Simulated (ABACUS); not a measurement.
**Band-structure run of Ba$_{2}$Tl$_{5}$V$_{3}$O$_{12}$ (part 1 of 2)**

Ba$_{2}$Tl$_{5}$V$_{3}$O$_{12}$ (22 atoms in the cell), computed with Kohn-Sham DFT of a periodic cell, revPBE, GBRV ultrasoft 1.5 PBE (ABACUS 3.10.1).

The structure was built on a prototype by a generator; it need not be a known phase. The run did not end well.

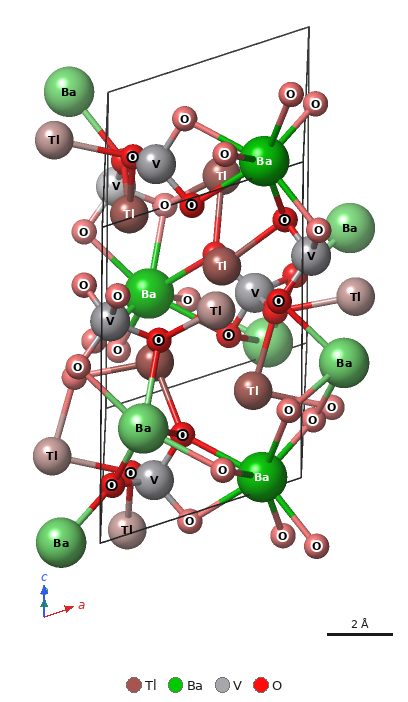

**Figure 1.** The structure (ball-and-stick view of the cell of the calculation, seen at an oblique angle; neighbours outside the cell are drawn fainter). An atom can appear more than once, as a periodic image.

## Input file
```python
"""ABACUS run from a structure file: ASE reads it, the script writes STRU, KPT and INPUT."""
import re
import subprocess
from ase.io import read
from ase.units import Bohr

atoms = read("Ba2Tl5V3O12.cif")
atoms = atoms[(-atoms.numbers).argsort(kind="stable")]  # ABACUS lists atoms element by element
pseudo = {'Tl': 'tl_pbe_v1.2.uspp.F.UPF', 'Ba': 'ba_pbe_v1.uspp.F.UPF', 'V': 'v_pbe_v1.4.uspp.F.UPF', 'O': 'o_pbe_v1.2.uspp.F.UPF'}
orbital = {}
magmoms = [0.0, 0.0, 0.0, 0.0, 0.0, 0.0, 0.0, 2.0, 2.0, 2.0, 0.0, 0.0, 0.0, 0.0, 0.0, 0.0, 0.0, 0.0, 0.0, 0.0, 0.0, 0.0]
kmesh = [3, 3, 2]
params = {
    'suffix': 'Ba2Tl5V3O12',
    'calculation': 'scf',
    'basis_type': 'pw',
    'pseudo_dir': './',
    'symmetry': 1,
    'dft_functional': 'revpbe',
    'ecutwfc': 40,
    'pseudo_rcut': 10,
    'nspin': 2,
    'nbands': 127,
    'ks_solver': 'dav',
    'smearing_method': 'fd',
    'smearing_sigma': 0.00367493,
    'scf_thr': 1e-08,
    'scf_nmax': 100,
    'mixing_type': 'broyden',
    'mixing_beta': 0.4,
    'cal_force': 1,
    'cal_stress': 1,
    'ecutrho': 320,
    'out_chg': 1,
    'kpar': 8,
}

symbols = atoms.get_chemical_symbols()
elements = list(dict.fromkeys(symbols))
lines = ["ATOMIC_SPECIES"] + [f"{e} {atoms.get_masses()[symbols.index(e)]:.4f} {pseudo[e]}" for e in elements]
if orbital:
    lines += ["", "NUMERICAL_ORBITAL"] + [orbital[e] for e in elements]
lines += ["", "LATTICE_CONSTANT", f"{1 / Bohr:.10f}", "", "LATTICE_VECTORS"]
lines += [" ".join(f"{x:.10f}" for x in v) for v in atoms.cell]
lines += ["", "ATOMIC_POSITIONS", "Direct"]
for e in elements:
    lines += ["", e, "0.0", str(symbols.count(e))]
    for i, p in enumerate(atoms.get_scaled_positions(wrap=False)):
        if symbols[i] == e:
            mag = "" if magmoms is None else " mag " + " ".join(str(x) for x in (magmoms[i] if isinstance(magmoms[i], list) else [magmoms[i]]))
            lines.append(" ".join(f"{x:.10f}" for x in p) + " 1 1 1" + mag)
open("STRU", "w").write("\n".join(lines) + "\n")
open("KPT", "w").write("K_POINTS\n0\nGamma\n%d %d %d 0 0 0\n" % tuple(kmesh))
open("INPUT", "w").write("INPUT_PARAMETERS\n" + "".join(f"{k:<20s}{v}\n" for k, v in params.items()))

done = subprocess.run(['mpirun', '-np', '8', 'abacus'])
if done.returncode:
    raise SystemExit(done.returncode)
log = open("OUT.Ba2Tl5V3O12/running_scf.log").read()
print("final energy (eV):", re.findall(r"FINAL_ETOT_IS (\S+)", log))
```

## File Ba2Tl5V3O12.cif
```
data_Ba2Tl5V3O12
_cell_length_a 6.65293443
_cell_length_b 8.84029533
_cell_length_c 9.89220984
_cell_angle_alpha 71.07321139
_cell_angle_beta 73.98627391
_cell_angle_gamma 70.69340775
_space_group_name_H-M_alt 'P1'
_space_group_name_Hall 'P 1'
_space_group_IT_number 1
loop_
_space_group_symop_operation_xyz
'x,y,z'
loop_
_atom_site_label
_atom_site_type_symbol
_atom_site_symmetry_multiplicity
_atom_site_Wyckoff_symbol
_atom_site_fract_x
_atom_site_fract_y
_atom_site_fract_z
_atom_site_occupancy
Ba1 Ba 1 a 0.8041900000 0.0466500000 0.0226400000 1
Ba2 Ba 1 a 0.2120500000 0.9515700000 0.3401200000 1
V1 V 1 a 0.7454000000 0.7079600000 0.3358200000 1
V2 V 1 a 0.2596300000 0.2659900000 0.0322500000 1
V3 V 1 a 0.0407400000 0.0769500000 0.6610600000 1
Tl1 Tl 1 a 0.2563600000 0.3984700000 0.3500300000 1
Tl2 Tl 1 a 0.5896600000 0.3486600000 0.6055300000 1
Tl3 Tl 1 a 0.5732700000 0.8806900000 0.6684200000 1
Tl4 Tl 1 a 0.7455200000 0.4966400000 0.1164800000 1
Tl5 Tl 1 a 0.1189100000 0.6420600000 0.7430300000 1
O1 O 1 a 0.2843300000 0.0971700000 0.5417500000 1
O2 O 1 a 0.8535000000 0.4957500000 0.3438600000 1
O3 O 1 a 0.4025500000 0.2044800000 0.1728200000 1
O4 O 1 a 0.8841400000 0.0537700000 0.5596700000 1
O5 O 1 a 0.1401700000 0.4795600000 0.9889900000 1
O6 O 1 a 0.5462700000 0.7363100000 0.4871200000 1
O7 O 1 a 0.9059400000 0.2427900000 0.7326200000 1
O8 O 1 a 0.6154300000 0.8005800000 0.1885700000 1
O9 O 1 a 0.0553800000 0.1645100000 0.1016400000 1
O10 O 1 a 0.0820900000 0.9040400000 0.8070800000 1
O11 O 1 a 0.4417800000 0.2012300000 0.8918700000 1
O12 O 1 a 0.9426900000 0.8041700000 0.3086200000 1
```

## File INPUT
```
INPUT_PARAMETERS
suffix              Ba2Tl5V3O12
calculation         scf
basis_type          pw
pseudo_dir          ./
symmetry            1
dft_functional      revpbe
ecutwfc             40
pseudo_rcut         10
nspin               2
nbands              127
ks_solver           dav
smearing_method     fd
smearing_sigma      0.00367493
scf_thr             1e-08
scf_nmax            100
mixing_type         broyden
mixing_beta         0.4
cal_force           1
cal_stress          1
ecutrho             320
out_chg             1
kpar                8
```

## File STRU
```
ATOMIC_SPECIES
Tl 204.3800 tl_pbe_v1.2.uspp.F.UPF
Ba 137.3270 ba_pbe_v1.uspp.F.UPF
V 50.9415 v_pbe_v1.4.uspp.F.UPF
O 15.9990 o_pbe_v1.2.uspp.F.UPF

LATTICE_CONSTANT
1.8897261258

LATTICE_VECTORS
6.6529344300 0.0000000000 0.0000000000
2.9228047943 8.3431429124 0.0000000000
2.7289405138 2.4438171577 9.1889312159

ATOMIC_POSITIONS
Direct

Tl
0.0
5
0.2563600000 0.3984700000 0.3500300000 1 1 1 mag 0.0
0.5896600000 0.3486600000 0.6055300000 1 1 1 mag 0.0
0.5732700000 0.8806900000 0.6684200000 1 1 1 mag 0.0
0.7455200000 0.4966400000 0.1164800000 1 1 1 mag 0.0
0.1189100000 0.6420600000 0.7430300000 1 1 1 mag 0.0

Ba
0.0
2
0.8041900000 0.0466500000 0.0226400000 1 1 1 mag 0.0
0.2120500000 0.9515700000 0.3401200000 1 1 1 mag 0.0

V
0.0
3
0.7454000000 0.7079600000 0.3358200000 1 1 1 mag 2.0
0.2596300000 0.2659900000 0.0322500000 1 1 1 mag 2.0
0.0407400000 0.0769500000 0.6610600000 1 1 1 mag 2.0

O
0.0
12
0.2843300000 0.0971700000 0.5417500000 1 1 1 mag 0.0
0.8535000000 0.4957500000 0.3438600000 1 1 1 mag 0.0
0.4025500000 0.2044800000 0.1728200000 1 1 1 mag 0.0
0.8841400000 0.0537700000 0.5596700000 1 1 1 mag 0.0
0.1401700000 0.4795600000 0.9889900000 1 1 1 mag 0.0
0.5462700000 0.7363100000 0.4871200000 1 1 1 mag 0.0
0.9059400000 0.2427900000 0.7326200000 1 1 1 mag 0.0
0.6154300000 0.8005800000 0.1885700000 1 1 1 mag 0.0
0.0553800000 0.1645100000 0.1016400000 1 1 1 mag 0.0
0.0820900000 0.9040400000 0.8070800000 1 1 1 mag 0.0
0.4417800000 0.2012300000 0.8918700000 1 1 1 mag 0.0
0.9426900000 0.8041700000 0.3086200000 1 1 1 mag 0.0
```

## File KPT
```
K_POINTS
0
Gamma
3 3 2 0 0 0
```

Hardware: 8 threads of Intel Xeon (Sapphire Rapids), 32 GiB of memory available, shared host.

Run as:
```bash
OMP_NUM_THREADS=1 python run_abacus.py > log
```

## Log
```
ABACUS v3.10.1

               Atomic-orbital Based Ab-initio Computation at UStc

 ------------------------------------------------------------------------------------

 READING GENERAL INFORMATION
                           global_out_dir = OUT.Ba2Tl5V3O12/
                           global_in_card = INPUT
                               pseudo_dir = ./
                              orbital_dir =
                                    DSIZE = 8
                                    GSIZE = 1

 READING UNITCELL INFORMATION
                                    ntype = 4
                  lattice constant (Bohr) = 1.88973
              lattice constant (Angstrom) = 1

 READING ATOM TYPE 1
                               atom label = Tl
                      L=0, number of zeta = 1
                      L=1, number of zeta = 1
                      L=2, number of zeta = 1
             number of atom for this type = 5
               magnetization of element 1 = 0

 READING ATOM TYPE 2
                               atom label = Ba
                      L=0, number of zeta = 1
                      L=1, number of zeta = 1
                      L=2, number of zeta = 1
             number of atom for this type = 2
               magnetization of element 2 = 0

 READING ATOM TYPE 3
                               atom label = V
                      L=0, number of zeta = 1
                      L=1, number of zeta = 1
                      L=2, number of zeta = 1
             number of atom for this type = 3
               magnetization of element 3 = 2

 READING ATOM TYPE 4
                               atom label = O
                      L=0, number of zeta = 1
                      L=1, number of zeta = 1
                      L=2, number of zeta = 1
             number of atom for this type = 12
               magnetization of element 4 = 0

                        TOTAL ATOM NUMBER = 22
DIRECT COORDINATES
    atom                   x                   y                   z     mag                  vx                  vy                  vz
taud_Tl1            0.2563600000        0.3984700000        0.3500300000  0.0000        0.0000000000        0.0000000000        0.0000000000
taud_Tl2            0.5896600000        0.3486600000        0.6055300000  0.0000        0.0000000000        0.0000000000        0.0000000000
taud_Tl3            0.5732700000        0.8806900000        0.6684200000  0.0000        0.0000000000        0.0000000000        0.0000000000
taud_Tl4            0.7455200000        0.4966400000        0.1164800000  0.0000        0.0000000000        0.0000000000        0.0000000000
taud_Tl5            0.1189100000        0.6420600000        0.7430300000  0.0000        0.0000000000        0.0000000000        0.0000000000
taud_Ba1            0.8041900000        0.0466500000        0.0226400000  0.0000        0.0000000000        0.0000000000        0.0000000000
taud_Ba2            0.2120500000        0.9515700000        0.3401200000  0.0000        0.0000000000        0.0000000000        0.0000000000
taud_V1            0.7454000000        0.7079600000        0.3358200000  2.0000        0.0000000000        0.0000000000        0.0000000000
taud_V2            0.2596300000        0.2659900000        0.0322500000  2.0000        0.0000000000        0.0000000000        0.0000000000
taud_V3            0.0407400000        0.0769500000        0.6610600000  2.0000        0.0000000000        0.0000000000        0.0000000000
taud_O1            0.2843300000        0.0971700000        0.5417500000  0.0000        0.0000000000        0.0000000000        0.0000000000
taud_O2            0.8535000000        0.4957500000        0.3438600000  0.0000        0.0000000000        0.0000000000        0.0000000000
taud_O3            0.4025500000        0.2044800000        0.1728200000  0.0000        0.0000000000        0.0000000000        0.0000000000
taud_O4            0.8841400000        0.0537700000        0.5596700000  0.0000        0.0000000000        0.0000000000        0.0000000000
taud_O5            0.1401700000        0.4795600000        0.9889900000  0.0000        0.0000000000        0.0000000000        0.0000000000
taud_O6            0.5462700000        0.7363100000        0.4871200000  0.0000        0.0000000000        0.0000000000        0.0000000000
taud_O7            0.9059400000        0.2427900000        0.7326200000  0.0000        0.0000000000        0.0000000000        0.0000000000
taud_O8            0.6154300000        0.8005800000        0.1885700000  0.0000        0.0000000000        0.0000000000        0.0000000000
taud_O9            0.0553800000        0.1645100000        0.1016400000  0.0000        0.0000000000        0.0000000000        0.0000000000
taud_O10           0.0820900000        0.9040400000        0.8070800000  0.0000        0.0000000000        0.0000000000        0.0000000000
taud_O11           0.4417800000        0.2012300000        0.8918700000  0.0000        0.0000000000        0.0000000000        0.0000000000
taud_O12           0.9426900000        0.8041700000        0.3086200000  0.0000        0.0000000000        0.0000000000        0.0000000000

                          Volume (Bohr^3) = 3441.95
                             Volume (A^3) = 510.044

 Lattice vectors: (Cartesian coordinate: in unit of a_0)
             +6.65293                  +0                  +0
              +2.9228            +8.34314                  +0
             +2.72894            +2.44382            +9.18893
 Reciprocal vectors: (Cartesian coordinate: in unit of 2 pi/a_0)
             +0.15031          -0.0526571          -0.0306349
                   -0           +0.119859          -0.0318767
                   +0                  -0           +0.108827
 The esolver type has been set to : ksdft_pw

                PAO radial cut off (Bohr) = 10

 Read in pseudopotential file is tl_pbe_v1.2.uspp.F.UPF
                     pseudopotential type = US
          exchange-correlation functional = PBE
                 nonlocal core correction = 1
                        valence electrons = 13
                                     lmax = 2
                           number of zeta = 3
                     number of projectors = 6
                           L of projector = 0
                           L of projector = 0
                           L of projector = 1
                           L of projector = 1
                           L of projector = 2
                           L of projector = 2
 XC functional updated to : revpbe
          exchange-correlation functional = REVPBE
                PAO radial cut off (Bohr) = 10

 Read in pseudopotential file is ba_pbe_v1.uspp.F.UPF
                     pseudopotential type = US
          exchange-correlation functional = PBE
                 nonlocal core correction = 1
                        valence electrons = 10
                                     lmax = 3
                           number of zeta = 5
                     number of projectors = 7
                           L of projector = 0
                           L of projector = 0
                           L of projector = 1
                           L of projector = 1
                           L of projector = 2
                           L of projector = 2
                           L of projector = 3
 XC functional updated to : revpbe
          exchange-correlation functional = REVPBE
                PAO radial cut off (Bohr) = 10

 Read in pseudopotential file is v_pbe_v1.4.uspp.F.UPF
                     pseudopotential type = US
          exchange-correlation functional = PBE
                 nonlocal core correction = 1
                        valence electrons = 13
                                     lmax = 2
                           number of zeta = 4
                     number of projectors = 6
                           L of projector = 0
                           L of projector = 0
                           L of projector = 1
                           L of projector = 1
                           L of projector = 2
                           L of projector = 2
 XC functional updated to : revpbe
          exchange-correlation functional = REVPBE
                PAO radial cut off (Bohr) = 10

 Read in pseudopotential file is o_pbe_v1.2.uspp.F.UPF
                     pseudopotential type = US
          exchange-correlation functional = PBE
                 nonlocal core correction = 1
                        valence electrons = 6
                                     lmax = 2
                           number of zeta = 2
                     number of projectors = 5
                           L of projector = 0
                           L of projector = 0
                           L of projector = 1
                           L of projector = 1
                           L of projector = 2
 XC functional updated to : revpbe
          exchange-correlation functional = REVPBE
     initial pseudo atomic orbital number = 149
 The readin total magnetization is 6

 SETUP THE ELECTRONS NUMBER
            electron number of element Tl = 13
      total electron number of element Tl = 65
            electron number of element Ba = 10
      total electron number of element Ba = 20
             electron number of element V = 13
       total electron number of element V = 39
             electron number of element O = 6
       total electron number of element O = 72
            AUTOSET number of electrons:  = 196
                           occupied bands = 98
                                   NBANDS = 127
                                   NLOCAL = 198

%%%%%%%%%%%%%%%%%%%%%%%%%%%%%%%%%%%%%%%%%%%%%%%%%%%%%%%%%%%%%%%%%%%%%%%%%%%%%%%%%%%%%%%%%%%%%%%%%%%%%%%%%%
 Warning: the number of valence electrons in pseudopotential > 3 for Tl: [Xe] 4f14 5d10 6s2 6p1
 Warning: the number of valence electrons in pseudopotential > 2 for Ba: [Xe] 6s2
 Warning: the number of valence electrons in pseudopotential > 5 for V: [Ar] 3d3 4s2
 Pseudopotentials with additional electrons can yield (more) accurate outcomes, but may be less efficient.
 If you're confident that your chosen pseudopotential is appropriate, you can safely ignore this warning.
%%%%%%%%%%%%%%%%%%%%%%%%%%%%%%%%%%%%%%%%%%%%%%%%%%%%%%%%%%%%%%%%%%%%%%%%%%%%%%%%%%%%%%%%%%%%%%%%%%%%%%%%%%

 SETUP THE PLANE WAVE BASIS
 energy cutoff for charge/potential (unit:Ry) = 160
            fft grid for charge/potential = [ 54, 72, 75 ]
                        fft grid division = [ 1, 1, 1 ]
        big fft grid for charge/potential = [ 72, 96, 108 ]
                                     nbxx = 746496
                                     nrxx = 291600

 SETUP PLANE WAVES FOR CHARGE/POTENTIAL
                    number of plane waves = 117645
                         number of sticks = 2525

 PARALLEL PW FOR CHARGE/POTENTIAL
     PROC   COLUMNS(POT)             PW
        1           2525         117645
 --------------- sum -------------------
        1           2525         117645
                            number of |g| = 58823
                                  max |g| = 14.4729
                                  min |g| = 0

 energy cutoff for dense charge/potential (unit:Ry) = 320
      fft grid for dense charge/potential = [ 72, 96, 108 ]
                                     nrxx = 746496

 SETUP PLANE WAVES FOR dense CHARGE/POTENTIAL
                    number of plane waves = 332725
                         number of sticks = 5051

 PARALLEL PW FOR dense CHARGE/POTENTIAL
     PROC   COLUMNS(POT)             PW
        1           5051         332725
 --------------- sum -------------------
        1           5051         332725
                            number of |g| = 166353
                                  max |g| = 28.9459
                                  min |g| = 0

----------- Double Check Mixing Parameters Begin ------------
mixing_type: broyden
mixing_beta: 0.4
mixing_gg0: 1
mixing_gg0_min: 0.1
mixing_beta_mag: 1.6
mixing_gg0_mag: 0
mixing_ndim: 8
----------- Double Check Mixing Parameters End ------------

 LATTICE VECTORS: (CARTESIAN COORDINATE: IN UNIT OF A0)
             +6.65293                  +0                  +0
              +2.9228            +8.34314                  +0
             +2.72894            +2.44382            +9.18893
                       right hand lattice = 1
                                   NORM_A = 6.65293
                                   NORM_B = 8.8403
                                   NORM_C = 9.89221
                           ALPHA (DEGREE) = 71.0732
                           BETA  (DEGREE) = 73.9863
                           GAMMA (DEGREE) = 70.6934

 The lattice vectors have been changed (STRU_SIMPLE.cif)
```

Timing: the revPBE band structure behind this (22 atoms in its input) was stopped at its time limit after 54 min of wall time on 8 MPI ranks of Intel Xeon Platinum 8488C (Sapphire Rapids). The machine was shared with other jobs.
